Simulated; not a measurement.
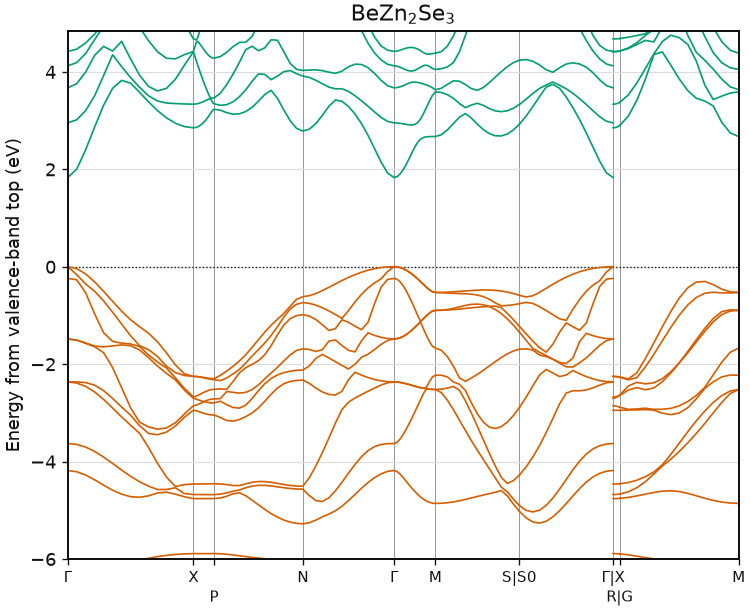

Band structure. Energies are counted from the top of the valence band.

What lattice type does the k path imply?

Answer. A body-centred tetragonal lattice: the path Γ–X–P–N–Γ–M–S|S0–Γ|X–R|G–M runs through the special points of its Brillouin zone.

The material is BeZn2Se3, space group I-4m2 (No. 119), 6 atoms in the cell.

DFT PBE, scalar-relativistic, plane waves, PAW, no spin polarisation, 10×10×10 k mesh, 420 eV cutoff.

What does the band structure say about the gap?

Answer. A semiconductor. The gap along this path is 1.83 eV and direct: both edges lie at Γ.

How much do the top valence band and the lowest conduction band disperse along the path?

Answer. The top valence band spans 2.3 eV and the lowest conduction band 2.6 eV.

How many bands meet at the valence-band top?

Answer. Two bands meet at the valence-band top at Γ: it is doubly degenerate (spin aside).

What are the direct gaps at N, M and X?

Answer. The direct gaps are 3.40 eV at N, 3.20 eV at M and 5.11 eV at X.

The structure is an invented one, so it need not be a known or stable phase.

Cost: the PBE single point behind this (6 atoms in its input) needed 6.2 min of wall time on one thread of Arm Neoverse V2, with a peak memory of 1.2 GiB. The command was `dft run input.yaml --threads 1 --pin off --max-ram 2560MiB --backend cpu --events-out ev --progress --plain --runs-dir out`. The host was shared, so the time is rough. The program was a development build.
